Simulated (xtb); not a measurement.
Run report: CH$_{6}$FSi$_{2}$ (charge −1), property calculation (part 2 of 2)

The same run, continued: CH$_{6}$FSi$_{2}$, charge −1; GFN2-xTB (xtb 6.7.1). The run did not end well. The geometry was optimised with GFN2-xTB.

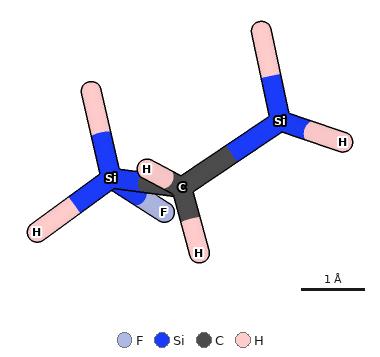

The input geometry (stick view, seen at a tilt).

## Output, continued
```
  93    -13.5624239 -0.172641E-02  0.937E-01    0.64       1.0  T
  94    -13.5798653 -0.174414E-01  0.240E+00    0.59       1.0  T
  95    -13.7276421 -0.147777E+00  0.570E+00    0.60       1.0  T
  96    -13.6579352  0.697068E-01  0.468E+00    0.61       1.0  T
  97    -13.6491122  0.882299E-02  0.444E+00    0.61       1.0  T
  98    -13.6403676  0.874465E-02  0.427E+00    0.61       1.0  T
  99    -13.6556658 -0.152983E-01  0.461E+00    0.62       1.0  T
 100    -13.6495358  0.613001E-02  0.450E+00    0.62       1.0  T
 101    -13.6673272 -0.177914E-01  0.483E+00    0.62       1.0  T
 102    -13.6651820  0.214523E-02  0.481E+00    0.61       1.0  T
 103    -13.6700866 -0.490456E-02  0.489E+00    0.61       1.0  T
 104    -13.6695895  0.497108E-03  0.488E+00    0.61       1.0  T
 105    -13.6596396  0.994981E-02  0.469E+00    0.62       1.0  T
 106    -13.6509322  0.870743E-02  0.449E+00    0.62       1.0  T
 107    -13.6331278  0.178044E-01  0.407E+00    0.62       1.0  T
 108    -13.6174616  0.156662E-01  0.363E+00    0.61       1.0  T
 109    -13.6001665  0.172950E-01  0.305E+00    0.61       1.0  T
 110    -13.5848765  0.152900E-01  0.243E+00    0.61       1.0  T
 111    -13.5718926  0.129839E-01  0.179E+00    0.62       1.0  T
 112    -13.5629797  0.891296E-02  0.136E+00    0.66       1.0  T
 113    -13.5592485  0.373115E-02  0.125E+00    0.68       1.0  T
 114    -13.5587522  0.496292E-03  0.122E+00    0.68       1.0  T
 115    -13.5551678  0.358443E-02  0.134E+00    0.66       1.0  T
 116    -13.5486339  0.653391E-02  0.184E+00    0.59       1.0  T
 117    -13.4730932  0.755407E-01  0.546E+00    0.42       1.0  T
 118    -13.5505909 -0.774978E-01  0.220E+00    0.66       1.0  T
 119    -13.5052541  0.453368E-01  0.448E+00    0.43       1.0  T
 120    -13.1720652  0.333189E+00  0.122E+01    0.54       1.0  T
 121    -13.1976429 -0.255776E-01  0.116E+01    0.54       1.0  T
 122    -13.4773941 -0.279751E+00  0.523E+00    0.44       1.0  T
 123    -13.5574314 -0.800373E-01  0.197E+00    0.75       1.0  T
 124    -13.5491843  0.824704E-02  0.225E+00    0.62       1.0  T
 125    -13.4874573  0.617271E-01  0.515E+00    0.42       1.0  T
 126    -13.3231627  0.164295E+00  0.933E+00    0.54       1.0  T
 127    -13.2464123  0.767504E-01  0.109E+01    0.62       1.0  T
 128    -13.2829382 -0.365259E-01  0.102E+01    0.60       1.0  T
 129    -13.3706447 -0.877066E-01  0.846E+00    0.49       1.0  T
 130    -13.3969956 -0.263509E-01  0.789E+00    0.46       1.0  T
 131    -13.2193592  0.177636E+00  0.115E+01    0.65       1.0  T
 132    -12.7966918  0.422667E+00  0.192E+01    0.70       1.0  T
 133    -11.6151893  0.118150E+01  0.291E+01    0.52       1.0  T
 134    -11.3872612  0.227928E+00  0.295E+01    0.52       1.0  T
 135    -12.0062308 -0.618970E+00  0.277E+01    0.54       1.0  T
 136    -11.9351930  0.710378E-01  0.281E+01    0.53       1.0  T
 137    -11.5487887  0.386404E+00  0.294E+01    0.52       1.0  T
 138    -11.6795797 -0.130791E+00  0.291E+01    0.52       1.0  T
 139    -11.7436364 -0.640567E-01  0.289E+01    0.53       1.0  T
 140    -12.0753385 -0.331702E+00  0.276E+01    0.59       1.0  T
 141    -11.3918205  0.683518E+00  0.298E+01    0.52       1.0  T
 142    -10.4061833  0.985637E+00  0.310E+01    0.56       1.0  T
 143    -10.2093795  0.196804E+00  0.312E+01    0.58       1.0  T
 144    -10.1653850  0.439946E-01  0.312E+01    0.58       1.0  T
 145    -11.6018812 -0.143650E+01  0.294E+01    0.52       1.0  T
 146    -12.3973926 -0.795511E+00  0.253E+01    0.80       1.0  T
 147     -8.3094442  0.408795E+01  0.325E+01    0.66       1.0  T
 148     -2.4504942  0.585895E+01  0.380E+01    0.29       1.0  T
 149     -2.1788376  0.271657E+00  0.381E+01    0.22       1.0  T
 150     -2.0544675  0.124370E+00  0.382E+01    0.20       1.0  T
 151     -6.4316946 -0.437723E+01  0.344E+01    0.79       1.0  T
 152     -3.5442982  0.288740E+01  0.363E+01    0.57       1.0  T
 153      8.8024292  0.123467E+02  0.596E+01    0.35       1.0  T
 154      8.3544566 -0.447973E+00  0.576E+01    0.30       1.0  T
 155      9.5147945  0.116034E+01  0.631E+01    0.43       1.0  T
 156      8.9996621 -0.515132E+00  0.611E+01    0.37       1.0  T
 157      9.5830776  0.583416E+00  0.637E+01    0.43       1.0  T
 158      9.2595196 -0.323558E+00  0.624E+01    0.40       1.0  T
 159      8.2418251 -0.101769E+01  0.577E+01    0.29       1.0  T
 160      8.6767745  0.434949E+00  0.599E+01    0.31       1.0  T
 161      8.4554011 -0.221373E+00  0.588E+01    0.29       1.0  T
 162      8.4849725  0.295714E-01  0.589E+01    0.30       1.0  T
 163      7.4969130 -0.988060E+00  0.550E+01    0.34       1.0  T
 164      8.4515096  0.954597E+00  0.589E+01    0.29       1.0  T
 165      7.2389838 -0.121253E+01  0.541E+01    0.38       1.0  T
 166      7.7543005  0.515317E+00  0.560E+01    0.31       1.0  T
 167      7.7862411  0.319406E-01  0.559E+01    0.31       1.0  T
 168    -11.6473635 -0.194336E+02  0.287E+01    0.55       1.0  T
 169    -12.9757150 -0.132835E+01  0.151E+01    0.53       1.0  T
 170    -13.5523183 -0.576603E+00  0.330E+00    0.78       1.0  T
 171    -13.4178428  0.134475E+00  0.687E+00    0.46       1.0  T
 172    -13.5486408 -0.130798E+00  0.284E+00    0.69       1.0  T
 173    -13.5426080  0.603278E-02  0.292E+00    0.61       1.0  T
 174    -13.5528027 -0.101947E-01  0.260E+00    0.73       1.0  T
 175    -13.5673640 -0.145613E-01  0.264E+00    0.69       1.0  T
 176    -13.5656383  0.172569E-02  0.277E+00    0.70       1.0  T
 177    -13.5612345  0.440378E-02  0.286E+00    0.73       1.0  T
 178    -13.5579408  0.329373E-02  0.281E+00    0.75       1.0  T
 179    -13.5582256 -0.284766E-03  0.271E+00    0.75       1.0  T
 180    -13.5491623  0.906331E-02  0.248E+00    0.66       1.0  T
 181    -13.5279137  0.212485E-01  0.335E+00    0.52       1.0  T
 182    -13.4795314  0.483823E-01  0.517E+00    0.45       1.0  T
 183    -13.5289609 -0.494295E-01  0.365E+00    0.53       1.0  T
 184    -13.1479334  0.381028E+00  0.122E+01    0.50       1.0  T
 185    -13.5185744 -0.370641E+00  0.382E+00    0.47       1.0  T
 186    -13.0136787  0.504896E+00  0.145E+01    0.44       1.0  T
 187    -13.2293375 -0.215659E+00  0.108E+01    0.58       1.0  T
 188    -13.1713683  0.579692E-01  0.118E+01    0.55       1.0  T
 189    -13.2983451 -0.126977E+00  0.960E+00    0.58       1.0  T
 190    -13.3257155 -0.273703E-01  0.913E+00    0.55       1.0  T
 191    -13.4872948 -0.161579E+00  0.536E+00    0.44       1.0  T
 192    -13.3092082  0.178087E+00  0.954E+00    0.58       1.0  T
 193    -13.5156001 -0.206392E+00  0.451E+00    0.48       1.0  T
 194    -13.4290944  0.865057E-01  0.694E+00    0.44       1.0  T
 195    -13.5208606 -0.917662E-01  0.432E+00    0.49       1.0  T
 196    -13.4964690  0.243915E-01  0.506E+00    0.45       1.0  T
 197    -13.5286146 -0.321456E-01  0.397E+00    0.52       1.0  T
 198    -13.5418607 -0.132461E-01  0.347E+00    0.61       1.0  T
 199    -13.5523477 -0.104870E-01  0.318E+00    0.72       1.0  T
 200    -13.5571681 -0.482047E-02  0.309E+00    0.74       1.0  T
 201    -13.5564298  0.738330E-03  0.313E+00    0.75       1.0  T
 202    -13.5567375 -0.307709E-03  0.313E+00    0.75       1.0  T
 203    -13.5541129  0.262461E-02  0.316E+00    0.74       1.0  T
 204    -13.5520859  0.202705E-02  0.316E+00    0.72       1.0  T
 205    -13.5353072  0.167786E-01  0.352E+00    0.56       1.0  T
 206    -13.3919461  0.143361E+00  0.761E+00    0.48       1.0  T
 207    -13.5440624 -0.152116E+00  0.380E+00    0.66       1.0  T
 208    -13.2180744  0.325988E+00  0.109E+01    0.59       1.0  T
 209    -13.4192597 -0.201185E+00  0.693E+00    0.47       1.0  T
 210    -13.4228518 -0.359207E-02  0.691E+00    0.46       1.0  T
 211    -13.2562198  0.166632E+00  0.103E+01    0.65       1.0  T
 212    -13.4243468 -0.168127E+00  0.684E+00    0.45       1.0  T
 213    -13.2742562  0.150091E+00  0.998E+00    0.64       1.0  T
 214    -13.4308139 -0.156558E+00  0.675E+00    0.45       1.0  T
 215    -13.2624306  0.168383E+00  0.102E+01    0.65       1.0  T
 216    -13.4432251 -0.180794E+00  0.648E+00    0.45       1.0  T
 217    -13.2163194  0.226906E+00  0.111E+01    0.65       1.0  T
 218    -13.4879183 -0.271599E+00  0.535E+00    0.45       1.0  T
 219    -13.1093851  0.378533E+00  0.130E+01    0.60       1.0  T
 220    -13.5260942 -0.416709E+00  0.449E+00    0.54       1.0  T
 221    -12.9151843  0.610910E+00  0.164E+01    0.57       1.0  T
 222    -12.4949615  0.420223E+00  0.223E+01    0.26       1.0  T
 223     -9.9557036  0.253926E+01  0.312E+01    0.44       1.0  T
 224    -11.4503885 -0.149468E+01  0.293E+01    0.47       1.0  T
 225    -12.0768958 -0.626507E+00  0.268E+01    0.43       1.0  T
 226     -7.4883798  0.458852E+01  0.336E+01    0.52       1.0  T
 227      7.6004468  0.150888E+02  0.529E+01    0.36       1.0  T
 228     10.7809281  0.318048E+01  0.696E+01    0.42       1.0  T
 229     10.3179036 -0.463025E+00  0.645E+01    0.44       1.0  T
 230     -9.2999806 -0.196179E+02  0.302E+01    0.51       1.0  T
 231      6.2982005  0.155982E+02  0.495E+01    0.63       1.0  T
 232     10.9875947  0.468939E+01  0.736E+01    0.41       1.0  T
 233      1.4344960 -0.955310E+01  0.409E+01    0.61       1.0  T
 234     11.7492781  0.103148E+02  0.912E+01    0.29       1.0  T
 235      9.0829021 -0.266638E+01  0.584E+01    0.44       1.0  T
 236    -11.0633257 -0.201462E+02  0.286E+01    0.70       1.0  T
 237     11.3020355  0.223654E+02  0.769E+01    0.46       1.0  T
 238     12.0629806  0.760945E+00  0.920E+01    0.35       1.0  T
 239     12.2706577  0.207677E+00  0.960E+01    0.33       1.0  T
 240     11.6412731 -0.629385E+00  0.833E+01    0.41       1.0  T
 241     10.9725188 -0.668754E+00  0.732E+01    0.49       1.0  T
 242     11.7199059  0.747387E+00  0.845E+01    0.39       1.0  T
 243     10.9942152 -0.725691E+00  0.720E+01    0.48       1.0  T
 244     11.6685801  0.674365E+00  0.824E+01    0.40       1.0  T
 245     11.5862822 -0.822979E-01  0.805E+01    0.40       1.0  T
 246     11.0407708 -0.545511E+00  0.702E+01    0.43       1.0  T
 247     10.9403342 -0.100437E+00  0.687E+01    0.45       1.0  T
 248     11.3303402  0.390006E+00  0.751E+01    0.42       1.0  T
 249     11.1948842 -0.135456E+00  0.724E+01    0.41       1.0  T
 250     10.6466270 -0.548257E+00  0.649E+01    0.42       1.0  T
     SCC iter.                  ...        0 min,  0.136 sec
     gradient                   ...        0 min,  0.001 sec

Run single point for oxidized species

Fukui functions:
     #        f(+)     f(-)     f(0)
     1F       0.272    0.000    0.136
     2Si      0.655    0.000    0.327
     3C       0.953    0.000    0.477
     4Si     -6.660    0.000   -3.330
     5H       0.293    0.000    0.146
     6H       0.118    0.000    0.059
     7H       0.165    0.000    0.083
     8H       0.313    0.000    0.156
     9H       2.426    0.000    1.213
    10H       2.467    0.000    1.234
########################################################################
[ERROR] Program stopped due to fatal error
-6- Calculation terminated
-5- xtb_calculator_singlepoint: Electronic structure method terminated
-4- scf: Setup of Coulomb evaluator failed
-3- type_latticepoint_update: Could not generate lattice points
-2- xtb_calculator_singlepoint: Electronic structure method terminated
-1- scf: Self consistent charge iterator did not converge
########################################################################
```

## Standard error
```
ERROR STOP
Error termination. Backtrace:
abnormal termination of xtb
```

The run was set up as follows.

## Input file (mol.json)
```
{
 "schema_name": "qcschema_molecule",
 "schema_version": 2,
 "symbols": [
  "F",
  "Si",
  "C",
  "Si",
  "H",
  "H",
  "H",
  "H",
  "H",
  "H"
 ],
 "geometry": [
  -4.04057461,
  1.60651287,
  0.59516924,
  -1.11631791,
  2.21593065,
  1.21348763,
  0.66970004,
  -0.85757661,
  0.86575913,
  0.49463581,
  -2.19121303,
  -2.46707525,
  -0.38746944,
  4.09390268,
  -0.66021362,
  -1.1433032,
  3.21151396,
  3.78215456,
  2.6454465,
  -0.57914437,
  1.38857076,
  -0.09051788,
  -2.24344506,
  2.18703674,
  1.74092909,
  -0.55077958,
  -4.30232057,
  1.38450785,
  -4.80247438,
  -2.59706951
 ],
 "molecular_charge": -1,
 "molecular_multiplicity": 1
}
```

Launched with:
```bash
xtb mol.json --wbo --json --gfn2 --vfukui --parallel 1 | tee out.txt
```

## What the run reported

- outcome: not converged
- electrons treated: 26
- total energy: −13.551784 hartree
- dispersion energy: −0.007944 hartree
- basis functions: 34
- HOMO: −2.10 eV
- LUMO: −0.42 eV
- hardware: 1 thread of AMD EPYC (Zen 5), 176 GiB of memory available, shared host
- peak memory: 0.078 GiB

## Diagnosis

The run did not converge. Its last values aren't those of a finished run.

Time and hardware: the xtb run behind this (10 atoms in its input) lasted 0.18 s of wall time on one thread of AMD EPYC 9R45 (Zen 5). The machine was shared with other jobs.
